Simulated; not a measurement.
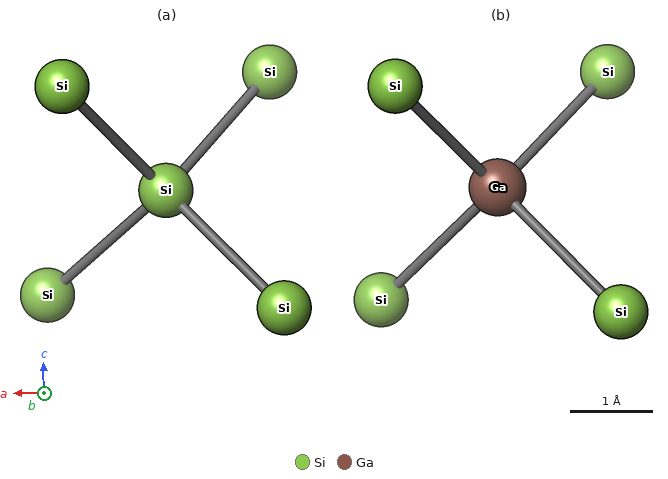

Left: perfect Si. Right: the same region with one point defect, after relaxing the atoms in a supercell of 64 sites. A ball-and-stick model of the atoms within 3.3 Å of one point, seen from a free direction.

All numbers below come from an electronic-structure code, DFT, PBEsol, PAW, plane waves. Set-up: plane-wave cutoff 420 eV; k-point mesh 1 × 1 × 1; mesh shifted by (0.25, 0.25, 0.25); no spin polarisation. Fermi-Dirac smearing of 0.01 eV. A uniform background neutralises the charged cell. The axes drawn are those of the host's conventional cell.

### Which defect is it?

A silicon atom is replaced by gallium.

The charge state of the cell is +1.

### How does the lattice respond?

In the host the Si atom has 4 Si at 2.35 Å; the Ga atom ends with 4 Si at 2.36 to 2.46 Å. Of the host's atoms, a silicon atom moves furthest from its site, by 0.06 Å. The Ga atom itself moves 0.05 Å from where it was put.

Limits of the set-up: the cell is charged, on a uniform background, and energies carry no finite-size correction.

The PBEsol relaxation behind this (64 atoms in its input) needed 31 s on 7 threads of Arm Neoverse V2. The command was `dft run in.yaml --threads 7 --pin off --max-ram 13300MiB --runs-dir r --events-out ev --progress --plain`. The machine was shared, and the program was a development build.
